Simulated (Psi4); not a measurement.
# HF/def2-TZVP run of GeH4 (germane)

Aim: the vertical singlet–triplet gap of GeH4 (germane) at HF/def2-TZVP, from 2 runs. 

Program for the calculation: Psi4 1.11.

4 further runs of the same task are left out: 4 that didn't finish.

### Step 1. The system as given

GeH4: 5 atoms, total charge 0, spin state singlet. SMILES: `[GeH4]`. Geometry: relaxed at PBE0-D4/def2-TZVP.

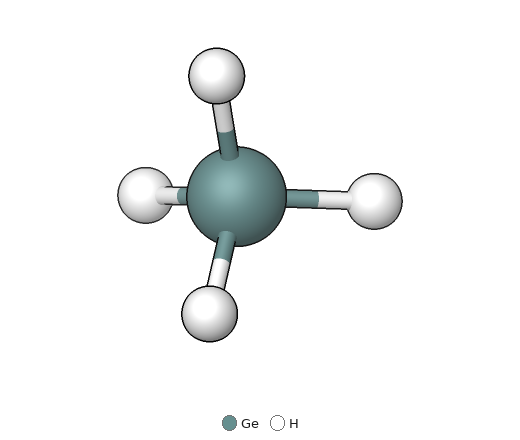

Viewed from a chosen angle; germanium teal, hydrogen white.

### Step 2. Energy and gradient at HF/def2-TZVP

File geh4.xyz:

```xyz
5
GeH4
Ge     0.000100     0.000100     0.000000
H      1.148100    -0.756300     0.680600
H     -1.238800    -0.030000     0.904200
H     -0.329200    -0.669100    -1.340600
H      0.419800     1.455400    -0.244100
```

File run.py:

```python
import numpy as np
from ase.calculators.psi4 import Psi4
from ase.io import read

atoms = read('geh4.xyz')
calc = Psi4(atoms=atoms, method='hf', basis='def2-TZVP', memory='1600MB', num_threads=1, charge=0, multiplicity=1, label='calc', reference='rhf')
calc.psi4.set_options({'puream': True, 'e_convergence': 1e-09, 'd_convergence': 1e-08, 'scf_type': 'pk'})
atoms.calc = calc

forces = atoms.get_forces()
print(f'energy: {atoms.get_potential_energy():.6f} eV')
print('forces / eV A^-1')
print(np.round(forces, 5))
```

Launch:

```bash
$ python run.py
```

calc.dat:

```text
[...]
  Running in c1 symmetry.
[...]
  Nuclear repulsion =   45.420424199804401
[...]
  Multiplicity = 1
[...]
  Nalpha       = 18
  Nbeta        = 18
[...]
    Number of basis functions: 72
[...]
   @RHF iter   1: -2076.29544601943371   -2.61463e+00   3.86456e-02 DIIS/ADIIS
[...]
   @RHF iter   9: -2077.67820116309258   -2.81943e-11   7.00148e-09 DIIS
[...]
    Orbital Energies [Eh]
    ---------------------
    Doubly Occupied:
       1A   -405.226008     2A    -52.135156     3A    -46.222628
       4A    -46.222628     5A    -46.222627     6A     -7.179440
       7A     -5.155070     8A     -5.155070     9A     -5.155069
      10A     -1.629346    11A     -1.629344    12A     -1.629342
      13A     -1.625656    14A     -1.625655    15A     -0.738083
      16A     -0.473240    17A     -0.473212    18A     -0.473199
[...]
  @RHF Final Energy: -2077.67820116309258
   => Energetics <=
    Nuclear Repulsion Energy =             45.4204241998044012
    One-Electron Energy =               -2988.2557002576841114
    Two-Electron Energy =                 865.1570748947868879
    Total Energy =                      -2077.6782011630925808
[...]
 Multipole Moments:
 ------------------------------------------------------------------------------------
     Multipole            Electronic (a.u.)      Nuclear  (a.u.)        Total (a.u.)
 ------------------------------------------------------------------------------------
 L = 1.  Multiply by 2.5417464519 to convert [e a0] to [Debye]
 Dipole X            :          0.0007289           -0.0005051            0.0002238
 Dipole Y            :          0.0005599           -0.0004041            0.0001558
 Dipole Z            :         -0.0001292            0.0001010           -0.0000282
 Magnitude           :                                                    0.0002741
[...]
  -Total Gradient:
     Atom            X                  Y                   Z
    ------   -----------------  -----------------  -----------------
       1        0.000025363244    -0.000004987806     0.000012899992
       2       -0.000101212479     0.000045320943    -0.000050250087
       3        0.000091513822    -0.000006378624    -0.000068505488
       4        0.000013870464     0.000032232486     0.000092303861
       5       -0.000029535051    -0.000066187000     0.000013551722
[...]
```

Standard output:

```text
energy: -56536.503566 eV
forces / eV A^-1
[[-0.0013   0.00026 -0.00066]
 [ 0.0052  -0.00233  0.00258]
 [-0.00471  0.00033  0.00352]
 [-0.00071 -0.00166 -0.00475]
 [ 0.00152  0.0034  -0.0007 ]]
```

Run time: 7.5 s. Hardware: 1 thread of AMD EPYC 7R43 (Zen 3), shared host; peak memory 0.31 GiB.

### Step 3. The triplet, same level

File geh4.py:

```python
import psi4

psi4.set_memory(1600000000)
psi4.set_num_threads(1)
psi4.set_output_file('psi4.out', False)

molecule = psi4.geometry("""
0 3
Ge     0.00018897     0.00018897     0.00000000
H      2.16959456    -1.42919987     1.28614760
H     -2.34099272    -0.05669178     1.70869036
H     -0.62209784    -1.26441575    -2.53336684
H      0.79330703     2.75030740    -0.46128215
units bohr
symmetry c1
""")

psi4.set_options({
    'basis': 'def2-TZVP',
    'reference': 'uhf',
    'puream': True,
    'e_convergence': 1e-09,
    'd_convergence': 1e-08,
    'scf_type': 'pk',
    'maxiter': 200,
})

energy_value, wavefunction = psi4.gradient("hf", return_wfn=True)
print('gradient / Eh bohr^-1')
print(energy_value.np.round(6))
print(f'energy = {wavefunction.energy():.10f} Eh')
for k, v in sorted(psi4.core.scalar_variables().items()):
    print(f'{k:45s} {v:18.10f}')
```

Launch:

```bash
$ python geh4.py
```

psi4.out:

```text
[...]
  Running in c1 symmetry.
[...]
  Nuclear repulsion =   45.420424253290960
[...]
  Multiplicity = 3
[...]
  Nalpha       = 19
  Nbeta        = 17
[...]
    Number of basis functions: 72
[...]
   @UHF iter   1: -2076.05710394139351   -2.37629e+00   3.79688e-02 DIIS/ADIIS
[...]
   @UHF iter  22: -2077.37249565813272   -1.40972e-11   7.96267e-09 DIIS
[...]
   @S^2 Observed:                2.005650160E+00
[...]
    Orbital Energies [Eh]
    ---------------------
    Alpha Occupied:
       1A   -405.250480     2A    -52.161524     3A    -46.251571
       4A    -46.246514     5A    -46.246513     6A     -7.209345
       7A     -5.191726     8A     -5.178277     9A     -5.178275
      10A     -1.666069    11A     -1.655676    12A     -1.655674
      13A     -1.648048    14A     -1.648044    15A     -0.841305
      16A     -0.627187    17A     -0.495784    18A     -0.495767
      19A     -0.140180
    Alpha Virtual:
      20A      0.130836    21A      0.130858    22A      0.136252
      23A      0.241641    24A      0.264644    25A      0.264656
[...]
  @UHF Final Energy: -2077.37249565813272
   => Energetics <=
    Nuclear Repulsion Energy =             45.4204242532909603
    One-Electron Energy =               -2987.0142493730600108
    Two-Electron Energy =                 864.2213294616362873
    Total Energy =                      -2077.3724956581327206
  UHF NO Occupations:
  HONO-2 :   17  A 1.9977810
  HONO-1 :   18  A 1.0000000
[...]
 Multipole Moments:
 ------------------------------------------------------------------------------------
     Multipole            Electronic (a.u.)      Nuclear  (a.u.)        Total (a.u.)
 ------------------------------------------------------------------------------------
 L = 1.  Multiply by 2.5417464519 to convert [e a0] to [Debye]
 Dipole X            :         -0.2924386           -0.0005051           -0.2929437
 Dipole Y            :         -0.0071906           -0.0004041           -0.0075947
 Dipole Z            :          0.2137043            0.0001010            0.2138053
 Magnitude           :                                                    0.3627484
[...]
  -Total Gradient:
     Atom            X                  Y                   Z
    ------   -----------------  -----------------  -----------------
       1       -0.163143420569    -0.004045036872     0.119086685403
       2        0.002548223260     0.002297482891    -0.006196915102
       3        0.149237017743     0.003685385822    -0.108908307087
       4        0.006768774170     0.002040719009    -0.000451952209
       5        0.004589405397    -0.003978550850    -0.003529511005
[...]
```

Standard output:

```text
gradient / Eh bohr^-1
[[-0.163143 -0.004045  0.119087]
 [ 0.002548  0.002297 -0.006197]
 [ 0.149237  0.003685 -0.108908]
 [ 0.006769  0.002041 -0.000452]
 [ 0.004589 -0.003979 -0.00353 ]]
energy = -2077.3724956581 Eh
CURRENT ENERGY                                  -2077.3724956581
CURRENT REFERENCE ENERGY                        -2077.3724956581
DD SOLVATION ENERGY                                 0.0000000000
HF KINETIC ENERGY                                2077.9150149948
HF POTENTIAL ENERGY                             -4155.2875106530
HF TOTAL ENERGY                                 -2077.3724956581
HF VIRIAL RATIO                                     1.9997389117
NUCLEAR REPULSION ENERGY                           45.4204242533
ONE-ELECTRON ENERGY                             -2987.0142493731
PCM POLARIZATION ENERGY                             0.0000000000
PE ENERGY                                           0.0000000000
SCF ITERATION ENERGY                            -2077.3724956581
SCF ITERATIONS                                     22.0000000000
SCF TOTAL ENERGY                                -2077.3724956581
TWO-ELECTRON ENERGY                               864.2213294616
```

Run time: 7.5 s. Hardware: 1 thread of AMD EPYC 7R43 (Zen 3), shared host; peak memory 0.27 GiB.

### Step 4. Summary of results

Level: HF/def2-TZVP.

| quantity | value |
| --- | --- |
| singlet: total energy | -2077.67820 Eh |
| singlet: dipole moment | 0.00 D |
| singlet: HOMO energy | -12.88 eV |
| singlet: LUMO energy | 4.09 eV |
| singlet: HOMO–LUMO gap | 16.97 eV |
| singlet: largest force on an atom | 0.006 eV/Å |
| triplet: total energy | -2077.37250 Eh |
| triplet: dipole moment | 0.92 D |
| triplet: HOMO energy (highest over α and β) | -3.81 eV |
| triplet: LUMO energy (lowest over α and β) | -2.79 eV |
| triplet: ⟨S²⟩ | 2.006 |
| triplet: largest force on an atom | 10.389 eV/Å |
| vertical energy of the triplet above the singlet | 8.319 eV |

What this shows: At this shape the triplet lies 8.32 eV (192 kcal/mol) above the singlet.
